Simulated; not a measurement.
**Li2O (111) on Zr(0001): work function and capacitance**

Aim: how a film of Li2O (111) changes the work function of Zr(0001), and how thick it looks to a field.

Method: plane-wave DFT, LDA, built-in PAW.

## (1) Set-up

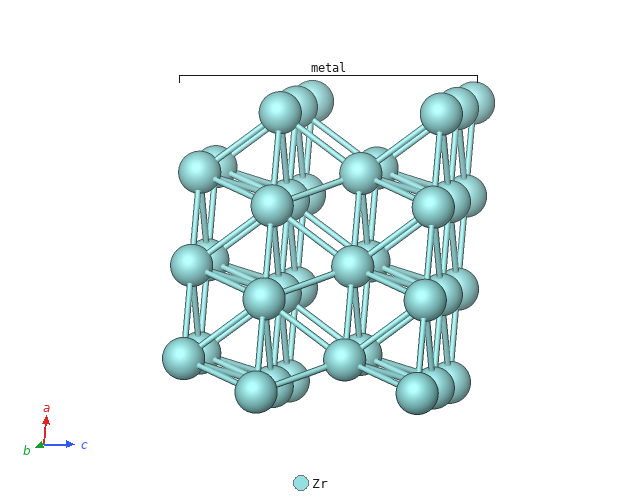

The cell as given, from the side, with the c axis across the page (zirconium light teal). 3×2×1 cells are drawn. Some periodic images of atoms are drawn too.

The cell holds 4 atoms: 4 Zr. Its edges and angles: a = 3.267 Å, b = 3.267 Å, c = 25.648 Å, α = 90.0°, β = 90.0°, γ = 120.0°. Vacuum lies along c.

## (2) The bare metal

The metal alone, strained to the film's lattice, gives the work function from which the change is counted. The dipole correction removes the false field that a one-sided slab makes across the periodic vacuum, so each face gets a flat vacuum level of its own.

The input, input.yaml:

```yaml
crystal:
  lattice:
    - [3.26683333, 0.0, 0.0]
    - [-1.63341666, 2.82916065, 0.0]
    - [0.0, 0.0, 25.6483894326]
  atoms:
    - { symbol: Zr, position: [0.33333333, 0.66666667, 0.350899226] }
    - { symbol: Zr, position: [0.0, 0.0, 0.450299742] }
    - { symbol: Zr, position: [0.33333333, 0.66666667, 0.549700258] }
    - { symbol: Zr, position: [0.0, 0.0, 0.649100774] }
kpoints:
  mp_grid: { grid: [12, 12, 1] }
hamiltonian:
  xc: lda
scf:
  occupations: { method: fermi_dirac, width: 0.1 }
  convergence: { dr2_threshold: 1.0e-09 }
efield:
  axis: 3
  dipole_correction: true
  ramp_position: 0.97
  ramp_width: 0.06
relax:
  f_tol: 0.005
  max_steps: 90
  constraints: [{ sites: [0, 1] }]
output:
  write_potential: true
  write_density: true
  volumetric_format: npy
```

Launch:

```console
$ dft run input.yaml --threads 4 --pin off --max-ram 8192MiB --backend cpu --events-out ev --progress --plain --runs-dir out
```

Numbers of over 12 decimals in the logs are rounded to 6 here.

The log of the run:

```text
Engine: dft, aarch64-unknown-linux-gnu
Pseudopotentials: kind: paw
Pseudopotential: Zr, paw, valence charge 12, recommended cutoff 420 eV (normal), Zr.paw
Functional definition: SPW92
  exchange = slater_x
  correlation = pw_c
Crystal: 4 atoms, lattice volume = 237.053 Å³
Basis set: ecut = 420 eV, 4705 PW (Γ)
Bands: 29, of which v1, the nominal top of the filled ones, is band 24 counted from 1 (23 counted from 0)
Symmetry: 6 space group operations
k-points: 19 of 144 (time reversal used)
Non-local potential: Zr, projectors of the file, l = 0: 3, l = 1: 2, l = 2: 2, l = 3: 2
PAW form: soft (Blöchl's): semilocal exchange-correlation on the pseudo side does not see the compensation charge
PAW frozen core: Zr, regenerated for the run's functional, and the local potential with it (the file was generated under x = pbe(κ = 0.804, μ = 0.219515), c = pbe(β = 0.066725))
PAW one-centre angular grid: Zr, 590 points (default); XC on 64 Gauss nodes
Initial density: superposition of atomic densities (neutral atoms: chi_scale 0, normalization atom), corrected by the library's trained network
Initial wavefunctions: pseudopotential atomic-orbital guess
Functional: x = slater, c = lda
SCF iter   1: F=—  HF=-16307.563312 eV  |F-HF|=—  |Δ(HF+E_count)|=         —  Δρ=5.28e-3  dr2=4.08e-1  ethr=1.77e-3  p=0.000 e·Å  D=1.27e-13 V/Å  ΔV_dip=-0.00 eV  dr2_dipole=2.11e-9  V_vac-E_F(+/−)=4.31/4.31 eV  ⟨swp⟩=5.8  Hψ=5443  notcnv=0
efield: sawtooth ramp at fractional position 0.9700 (set: `efield.ramp_position`, or a place that a band, a saddle search or an elastic batch's reference lends), width 0.0600; the density the first Hamiltonian is built on has a dipole p = 0.000 e·Å; the dipole correction subtracts the counter field D = 1.27e-13 V/Å, which shifts the + side's vacuum level by -0.00 eV against the − side's; the planar-averaged density in the ramp window peaks in size at 2.7e-5 e/Å³
automatic band count: the SCF goes on with 34 bands, as 29 were too few: the levels above may hold too much charge
preconditioner: auto → LDOS  [metal: Δε(μ)=0.023 eV  Ē_g=3.098 eV  σ=0.100 eV  W_gap=0.06  n_scr=16 (ndim 8)  ℏωp=9.6 eV  f_vac=0.522  D(μ)=7.16/eV (n_scr^D=48)  β→1.0]
SCF iter   2: F=—  HF=-16307.552703 eV  |F-HF|=—  |Δ(HF+E_count)|=   1.06e-2  Δρ=1.30e-3  dr2=8.54e-3  ethr=8.49e-4  p=0.000 e·Å  D=6.72e-7 V/Å  ΔV_dip=-0.00 eV  dr2_dipole=3.10e-8  V_vac-E_F(+/−)=4.33/4.33 eV  ⟨swp⟩=1.4  Hψ=809  notcnv=0
SCF iter   3: F=—  HF=-16307.552599 eV  |F-HF|=—  |Δ(HF+E_count)|=   1.04e-4  Δρ=4.85e-4  dr2=3.01e-3  ethr=1.78e-5  p=0.000 e·Å  D=9.39e-7 V/Å  ΔV_dip=-0.00 eV  dr2_dipole=1.96e-9  V_vac-E_F(+/−)=4.35/4.35 eV  ⟨swp⟩=2.6  Hψ=1015  notcnv=0
SCF iter   4: F=—  HF=-16307.552488 eV  |F-HF|=—  |Δ(HF+E_count)|=   1.11e-4  Δρ=1.79e-4  dr2=2.32e-4  ethr=6.26e-6  p=0.000 e·Å  D=1.59e-7 V/Å  ΔV_dip=-0.00 eV  dr2_dipole=2.73e-10  V_vac-E_F(+/−)=4.35/4.35 eV  ⟨swp⟩=1.6  Hψ=828  notcnv=0
SCF iter   5: F=—  HF=-16307.552485 eV  |F-HF|=—  |Δ(HF+E_count)|=   2.96e-6  Δρ=5.35e-5  dr2=1.33e-5  ethr=4.83e-7  p=0.000 e·Å  D=2.20e-7 V/Å  ΔV_dip=-0.00 eV  dr2_dipole=4.09e-13  V_vac-E_F(+/−)=4.35/4.35 eV  ⟨swp⟩=2.0  Hψ=780  notcnv=0
SCF iter   6: F=—  HF=-16307.552483 eV  |F-HF|=—  |Δ(HF+E_count)|=   1.23e-6  Δρ=1.61e-5  dr2=1.32e-6  ethr=2.78e-8  p=0.000 e·Å  D=6.77e-8 V/Å  ΔV_dip=-0.00 eV  dr2_dipole=3.57e-14  V_vac-E_F(+/−)=4.36/4.36 eV  ⟨swp⟩=2.4  Hψ=970  notcnv=0
SCF iter   7: F=—  HF=-16307.552353 eV  |F-HF|=—  |Δ(HF+E_count)|=   1.30e-4  Δρ=4.90e-6  dr2=8.87e-8  ethr=2.74e-9  p=0.000 e·Å  D=1.97e-8 V/Å  ΔV_dip=-0.00 eV  dr2_dipole=1.89e-14  V_vac-E_F(+/−)=4.36/4.36 eV  ⟨swp⟩=2.0  Hψ=863  notcnv=0
SCF iter   8: F=—  HF=-16307.552353 eV  |F-HF|=—  |Δ(HF+E_count)|=   8.84e-9  Δρ=1.28e-6  dr2=8.67e-9  ethr=1.85e-10  p=0.000 e·Å  D=1.34e-8 V/Å  ΔV_dip=-0.00 eV  dr2_dipole=5.43e-14  V_vac-E_F(+/−)=4.36/4.36 eV  ⟨swp⟩=2.2  Hψ=1011  notcnv=0
SCF iter   9: F=—  HF=-16307.552353 eV  |F-HF|=—  |Δ(HF+E_count)|=   1.06e-8  Δρ=3.72e-7  dr2=1.01e-9  ethr=2.08e-12  p=-0.000 e·Å  D=-2.94e-9 V/Å  ΔV_dip=0.00 eV  dr2_dipole=2.25e-16  V_vac-E_F(+/−)=4.36/4.36 eV  ⟨swp⟩=8.5  Hψ=3766  notcnv=0
SCF iter  10: F=-16307.552353 eV  HF=-16307.552353 eV  |F-HF|=5.46e-11  |Δ(HF+E_count)|=  1.42e-10  Δρ=1.61e-7  dr2=1.23e-10  ethr=2.08e-12  p=0.000 e·Å  D=1.19e-9 V/Å  ΔV_dip=-0.00 eV  dr2_dipole=1.93e-15  V_vac-E_F(+/−)=4.36/4.36 eV  ⟨swp⟩=7.1  Hψ=3300  notcnv=0
SCF 1 converged in 10 iterations: F = -16307.552353 eV  dr2 = 1.23e-10
  greatest PAW one-centre occupation: 0.998 electrons in one spin orbital (limit 2), on the Zr atom at site 0 (counted from 0), in its partial waves of l = 0
relax step   1: F+E_penalty+E_count = -16307.55235339 eV  Δ(F+E_penalty+E_count) = +0.000e0 eV  max|allowed force component| = 8.008e-1 eV/Å  Δτ_max = 0.0000 Å  (10 SCF iters, accepted)
Bands: 34, of which v1, the nominal top of the filled ones, is band 24 counted from 1 (23 counted from 0)
Initial density: handed on by an earlier stage of this run
Initial wavefunctions: those handed on with the density
iter 1 solved again at ethr=2.94e-3 eV; its pass at ethr=3.10e-3 eV (dr2=1.41e0 eV) is discarded
SCF iter   1: F=—  HF=-16307.773315 eV  |F-HF|=—  |Δ(HF+E_count)|=         —  Δρ=8.36e-3  dr2=1.66e0  ethr=2.94e-3  p=0.000 e·Å  D=2.72e-8 V/Å  ΔV_dip=-0.00 eV  dr2_dipole=6.25e-2  V_vac-E_F(+/−)=4.38/4.38 eV  ⟨swp⟩=1.0  Hψ=2509  notcnv=0
efield: sawtooth ramp at fractional position 0.9700 (set: `efield.ramp_position`, or a place that a band, a saddle search or an elastic batch's reference lends), width 0.0600; the density the first Hamiltonian is built on has a dipole p = 0.000 e·Å; the dipole correction subtracts the counter field D = 2.72e-8 V/Å, which shifts the + side's vacuum level by -0.00 eV against the − side's; the planar-averaged density in the ramp window peaks in size at 3.4e-7 e/Å³
preconditioner: auto → LDOS  [metal: Δε(μ)=0.004 eV  Ē_g=3.209 eV  σ=0.100 eV  W_gap=0.01  n_scr=16 (ndim 8)  ℏωp=9.6 eV  f_vac=0.533  D(μ)=6.31/eV (n_scr^D=16)  β→1.0]
SCF iter   2: F=—  HF=-16307.679566 eV  |F-HF|=—  |Δ(HF+E_count)|=   9.37e-2  Δρ=4.90e-3  dr2=3.29e-1  ethr=2.94e-3  p=0.015 e·Å  D=1.17e-2 V/Å  ΔV_dip=-0.30 eV  dr2_dipole=4.70e-2  V_vac-E_F(+/−)=4.07/4.37 eV  ⟨swp⟩=2.5  Hψ=987  notcnv=0
SCF iter   3: F=—  HF=-16307.647765 eV  |F-HF|=—  |Δ(HF+E_count)|=   3.18e-2  Δρ=1.59e-3  dr2=2.78e-2  ethr=6.85e-4  p=0.006 e·Å  D=4.75e-3 V/Å  ΔV_dip=-0.12 eV  dr2_dipole=9.86e-4  V_vac-E_F(+/−)=4.24/4.36 eV  ⟨swp⟩=2.0  Hψ=1102  notcnv=0
[...]
SCF iter   5: F=—  HF=-16307.652899 eV  |F-HF|=—  |Δ(HF+E_count)|=   2.44e-5  Δρ=5.24e-5  dr2=3.20e-5  ethr=1.51e-6  p=0.003 e·Å  D=2.17e-3 V/Å  ΔV_dip=-0.06 eV  dr2_dipole=1.62e-7  V_vac-E_F(+/−)=4.31/4.36 eV  ⟨swp⟩=1.2  Hψ=661  notcnv=0
SCF iter   6: F=—  HF=-16307.652897 eV  |F-HF|=—  |Δ(HF+E_count)|=   2.01e-6  Δρ=1.43e-5  dr2=1.79e-6  ethr=6.67e-8  p=0.003 e·Å  D=1.93e-3 V/Å  ΔV_dip=-0.05 eV  dr2_dipole=3.49e-9  V_vac-E_F(+/−)=4.31/4.36 eV  ⟨swp⟩=2.1  Hψ=872  notcnv=0
SCF iter   7: F=—  HF=-16307.652765 eV  |F-HF|=—  |Δ(HF+E_count)|=   1.31e-4  Δρ=5.57e-6  dr2=1.98e-7  ethr=3.73e-9  p=0.002 e·Å  D=1.82e-3 V/Å  ΔV_dip=-0.05 eV  dr2_dipole=4.63e-11  V_vac-E_F(+/−)=4.32/4.36 eV  ⟨swp⟩=2.3  Hψ=1014  notcnv=0
SCF iter   8: F=—  HF=-16307.652765 eV  |F-HF|=—  |Δ(HF+E_count)|=   9.01e-9  Δρ=1.89e-6  dr2=2.31e-8  ethr=4.12e-10  p=0.002 e·Å  D=1.78e-3 V/Å  ΔV_dip=-0.05 eV  dr2_dipole=2.47e-9  V_vac-E_F(+/−)=4.32/4.36 eV  ⟨swp⟩=2.5  Hψ=1129  notcnv=0
SCF iter   9: F=—  HF=-16307.652765 eV  |F-HF|=—  |Δ(HF+E_count)|=   8.25e-9  Δρ=6.51e-7  dr2=1.92e-9  ethr=4.81e-11  p=0.002 e·Å  D=1.77e-3 V/Å  ΔV_dip=-0.05 eV  dr2_dipole=1.83e-13  V_vac-E_F(+/−)=4.32/4.36 eV  ⟨swp⟩=2.6  Hψ=1116  notcnv=0
SCF iter  10: F=-16307.652765 eV  HF=-16307.652765 eV  |F-HF|=1.51e-10  |Δ(HF+E_count)|=  2.67e-10  Δρ=2.11e-7  dr2=3.03e-10  ethr=2.08e-12  p=0.002 e·Å  D=1.77e-3 V/Å  ΔV_dip=-0.05 eV  dr2_dipole=2.01e-11  V_vac-E_F(+/−)=4.32/4.36 eV  ⟨swp⟩=8.0  Hψ=3596  notcnv=0
SCF 3 converged in 10 iterations: F = -16307.652765 eV  dr2 = 3.03e-10
relax step   3: F+E_penalty+E_count = -16307.65276550 eV  Δ(F+E_penalty+E_count) = -8.922e-3 eV  max|allowed force component| = 9.922e-2 eV/Å  Δτ_max = 0.0862 Å  (10 SCF iters, accepted)
SCF iter   1: F=—  HF=-16307.654793 eV  |F-HF|=—  |Δ(HF+E_count)|=         —  Δρ=9.97e-4  dr2=5.38e-2  ethr=1.05e-3  p=0.002 e·Å  D=1.77e-3 V/Å  ΔV_dip=-0.05 eV  dr2_dipole=1.19e-2  V_vac-E_F(+/−)=4.32/4.36 eV  ⟨swp⟩=2.1  Hψ=1068  notcnv=0
efield: sawtooth ramp at fractional position 0.9700 (set: `efield.ramp_position`, or a place that a band, a saddle search or an elastic batch's reference lends), width 0.0600; the density the first Hamiltonian is built on has a dipole p = 0.002 e·Å; the dipole correction subtracts the counter field D = 1.77e-3 V/Å, which shifts the + side's vacuum level by -0.05 eV against the − side's; the planar-averaged density in the ramp window peaks in size at 4.3e-7 e/Å³
preconditioner: auto → LDOS  [metal: Δε(μ)=0.017 eV  Ē_g=3.171 eV  σ=0.100 eV  W_gap=0.04  n_scr=16 (ndim 8)  ℏωp=9.6 eV  f_vac=0.531  D(μ)=6.62/eV (n_scr^D=36)  β→1.0]
SCF iter   2: F=—  HF=-16307.653670 eV  |F-HF|=—  |Δ(HF+E_count)|=   1.12e-3  Δρ=2.97e-4  dr2=7.94e-4  ethr=1.12e-4  p=0.002 e·Å  D=1.73e-3 V/Å  ΔV_dip=-0.04 eV  dr2_dipole=2.02e-5  V_vac-E_F(+/−)=4.32/4.36 eV  ⟨swp⟩=1.0  Hψ=798  notcnv=0
SCF iter   3: F=—  HF=-16307.653632 eV  |F-HF|=—  |Δ(HF+E_count)|=   3.79e-5  Δρ=1.76e-4  dr2=2.82e-4  ethr=1.65e-6  p=0.002 e·Å  D=1.84e-3 V/Å  ΔV_dip=-0.05 eV  dr2_dipole=6.17e-6  V_vac-E_F(+/−)=4.32/4.36 eV  ⟨swp⟩=2.1  Hψ=969  notcnv=0
SCF iter   4: F=—  HF=-16307.653592 eV  |F-HF|=—  |Δ(HF+E_count)|=   4.02e-5  Δρ=4.52e-5  dr2=3.53e-5  ethr=5.88e-7  p=0.003 e·Å  D=1.92e-3 V/Å  ΔV_dip=-0.05 eV  dr2_dipole=2.23e-6  V_vac-E_F(+/−)=4.31/4.36 eV  ⟨swp⟩=2.3  Hψ=866  notcnv=0
SCF iter   5: F=—  HF=-16307.653590 eV  |F-HF|=—  |Δ(HF+E_count)|=   1.78e-6  Δρ=1.07e-5  dr2=1.78e-6  ethr=7.36e-8  p=0.003 e·Å  D=1.98e-3 V/Å  ΔV_dip=-0.05 eV  dr2_dipole=8.41e-8  V_vac-E_F(+/−)=4.31/4.36 eV  ⟨swp⟩=1.3  Hψ=674  notcnv=0
SCF iter   6: F=—  HF=-16307.653460 eV  |F-HF|=—  |Δ(HF+E_count)|=   1.30e-4  Δρ=2.56e-6  dr2=6.45e-8  ethr=3.71e-9  p=0.003 e·Å  D=2.02e-3 V/Å  ΔV_dip=-0.05 eV  dr2_dipole=2.03e-10  V_vac-E_F(+/−)=4.31/4.36 eV  ⟨swp⟩=2.0  Hψ=883  notcnv=0
SCF iter   7: F=—  HF=-16307.653460 eV  |F-HF|=—  |Δ(HF+E_count)|=   6.40e-9  Δρ=1.02e-6  dr2=5.62e-9  ethr=1.34e-10  p=0.003 e·Å  D=2.04e-3 V/Å  ΔV_dip=-0.05 eV  dr2_dipole=1.06e-10  V_vac-E_F(+/−)=4.31/4.36 eV  ⟨swp⟩=2.4  Hψ=1061  notcnv=0
SCF iter   8: F=-16307.653460 eV  HF=-16307.653460 eV  |F-HF|=3.64e-11  |Δ(HF+E_count)|=  1.89e-10  Δρ=3.55e-7  dr2=6.15e-10  ethr=2.08e-12  p=0.003 e·Å  D=2.04e-3 V/Å  ΔV_dip=-0.05 eV  dr2_dipole=2.60e-11  V_vac-E_F(+/−)=4.31/4.36 eV  ⟨swp⟩=8.6  Hψ=3831  notcnv=0
SCF 4 converged in 8 iterations: F = -16307.653460 eV  dr2 = 6.15e-10
relax step   4: F+E_penalty+E_count = -16307.65346006 eV  Δ(F+E_penalty+E_count) = -6.946e-4 eV  max|allowed force component| = 1.922e-3 eV/Å  Δτ_max = 0.0171 Å  (8 SCF iters, accepted)
NSCF: frozen V_eff on 19 k-points
the band table was solved once a step of the walk had ended and its energy, with any forces and stress, was formed, with the checks that follow a solve (2934 applications of the Hamiltonian). They found nothing against the state; the energy, forces and stress were not computed again (output.eigenvalues in the input reference)
WARN: The output density's exchange-correlation potential varies sharply where the density is thin. Do not read a vacuum level from v_tot or v_xc, or from such a field of the output density. On a cell that repeats whose density bears no net charge and no dipole along the vacuum's axis use v_es (v_loc + v_h of the components); under efield.dipole_correction with no amplitude use v_es + v_field, which holds any externa [...]
SCF converged after 8 iterations
Free energy (F): -16307.653460 eV
Harris-Foulkes:  -16307.653460 eV  (|F-HF|=3.64e-11)
Internal energy: -16307.439149 eV  (E = F + TS)
E sigma→0 (E₀):  -16307.546304 eV
Entropy (-TS):   -0.214311 eV (-53.578 meV/atom)
Fermi energy:    2.866516 eV
Dipole field:    D = 0.002037 V/Å  (p = 0.002668 e·Å, saw-weighted, corrected)
Work function:   Φ+ = 4.3108 eV   Φ− = 4.3631 eV
Levels:          The Fermi level and band energies are counted from a zero that moves with the ramp; work functions are not
--- Per-component energies (eV) ---
  E_band       = -917.715420
  E_kinetic    = 1327.606347
  E_local      = -39662.267329  (includes V_loc(G=0)·N_el)
  E_nonlocal   = 340.982835
  E_hartree    = 19084.003408
  E_xc         = -637.207258
  E_vxc        = -756.333705  (∫ρ·V_xc dr)
  E_paw        = -11397.602437  (= ΣΔE_a)
  E_vpaw       = -335.715159  (= ΣTr[D̂ρ^β])
  E_aug_tail   = 0.000091  (compensation charges beyond the density's cutoff)
  E_efield     = 0.000003  (sawtooth field / dipole correction)
  E_vefield    = 0.005747  (∫n·V_field dr)
  E_ewald      = 14635.563589
  E_core_change = 1.481604  (= ΣΔE_core)
  E_smearing   = -0.214311  (= −TS)
  E_closure    = 0.000000  (closes the sum)
  Σ components = -16307.653460   (vs F -16307.653460, Δ=0.00e0)
--- Forces (eV/Å), atoms counted from 1 ---
  atom   1  Zr    -0.00000000     0.00000000     0.84101168
  atom   2  Zr     0.00000000    -0.00000000    -0.83967529
  atom   3  Zr    -0.00000000     0.00000000     0.00085195
  atom   4  Zr     0.00000000     0.00000000    -0.00192168
  max |Σ_I F_I| component: 2.67e-4 eV/Å
--- Band table (eV; the first three rows and the last of 19) ---
  k-point 0: bands = [... 20 lower, 2.6749, 2.9296, 3.4462, 3.4462, 3.5414, 3.5414, 3.5715, 3.7654, ... 6 higher]
  k-point 1: bands = [... 20 lower, 2.5527, 2.8939, 3.1546, 3.3307, 3.4370, 3.5758, 3.5792, 3.6750, ... 6 higher]
  k-point 2: bands = [... 20 lower, 2.2121, 2.5144, 2.6931, 2.9636, 3.1780, 3.3788, 3.7995, 3.8422, ... 6 higher]
  k-point 18: bands = [... 20 lower, 1.7554, 2.0374, 2.1038, 2.9340, 2.9539, 2.9731, 3.0403, 3.1608, ... 6 higher]
--- Relaxed structure (4 steps of the walk, 4 accepted, 0 SCFs on fresh bases) ---
  F+E_penalty+E_count = -16307.65346006 eV   max|allowed force component| = 1.922e-3 eV/Å
  atoms:
    - { symbol: Zr, position: [0.333333, 0.666667, 0.350899] }
    - { symbol: Zr, position: [-1.8503717008154222e-17, 2.7755575615628914e-17, 0.450300] }
    - { symbol: Zr, position: [0.333333, 0.666667, 0.549424] }
    - { symbol: Zr, position: [-1.0760637104740816e-17, 2.7755575623529614e-17, 0.640218] }
```

Wall time 14 s (4 threads of Arm Neoverse V1, shared host); peak memory 0.55 GiB.

The steps of the relaxation:

```
step  energy less that of the first step (eV)  largest force component (eV/Å)
   1                                   0.0000                          0.8008
   2                                  -0.0915                          0.3582
   3                                  -0.1004                          0.0992
   4                                  -0.1011                          0.0019
```

Forces are held to the 6 operations that the run works with; a distortion that breaks them can't arise in this run.

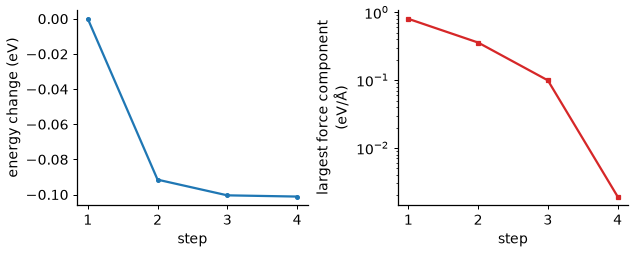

Energy and largest force along the relaxation.

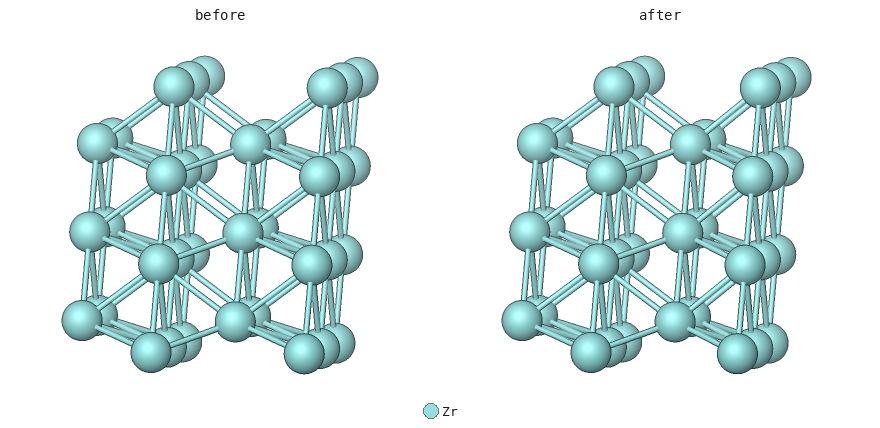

The structure before and after the relaxation, drawn at the same scale.

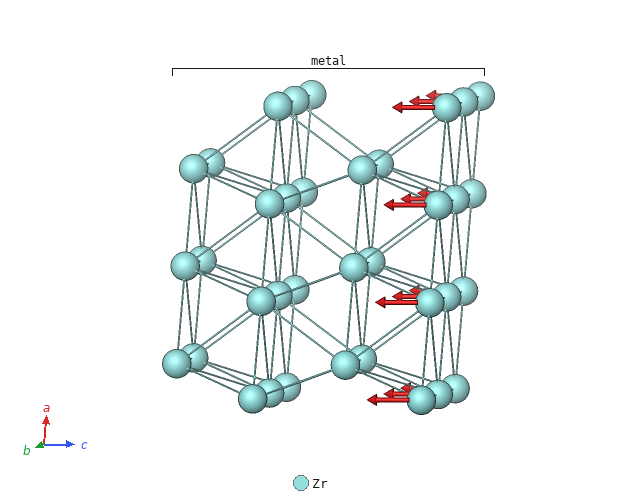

Displacements in the relaxation, exaggerated; the longest in the cell stands for 0.23 Å. 3×2×1 cells are drawn. Some periodic images of atoms are drawn too.

The atoms that moved most (Å):

```
atom     dx     dy      dz  length
 Zr4  0.000  0.000  -0.228   0.228
 Zr3  0.000  0.000  -0.007   0.007
```

The relaxed structure:

```cif
data_structure
_symmetry_space_group_name_H-M 'P 1'
_symmetry_Int_Tables_number 1
_cell_length_a 3.2668
_cell_length_b 3.2668
_cell_length_c 25.6484
_cell_angle_alpha 90.000
_cell_angle_beta 90.000
_cell_angle_gamma 120.000
_cell_volume 237.05
loop_
_atom_site_label
_atom_site_type_symbol
_atom_site_fract_x
_atom_site_fract_y
_atom_site_fract_z
_atom_site_occupancy
Zr1 Zr 0.33333 0.66667 0.35090 1
Zr2 Zr 0.00000 0.00000 0.45030 1
Zr3 Zr 0.33333 0.66667 0.54942 1
Zr4 Zr 0.00000 0.00000 0.64022 1
```

Numbers from this step:

| Property | Result |
| --- | --- |
| energy at zero smearing | -16307.5463 eV |
| work function, upper face | 4.311 eV |
| work function, lower face | 4.363 eV |
| dipole along the normal | 0.002668 e·Å |
| step between the vacuum levels | -0.05223 eV |

(Part 1 of 6 ends here.)

[Logs are printed without paths, hosts, clocks, repeated set-up lines and the standing remarks that a program may print on its own settings, such as how far it seeks lower states.]

[Hosts, paths, dates, database ids (printed as entryN), source tags and the programs' standing remarks are cut or masked in the printed files.]

[Maps of the electrostatic potential energy from the program leave out the sawtooth potential of an applied field or a dipole correction, so their vacuum need not be flat; planar profiles and work functions include it.]
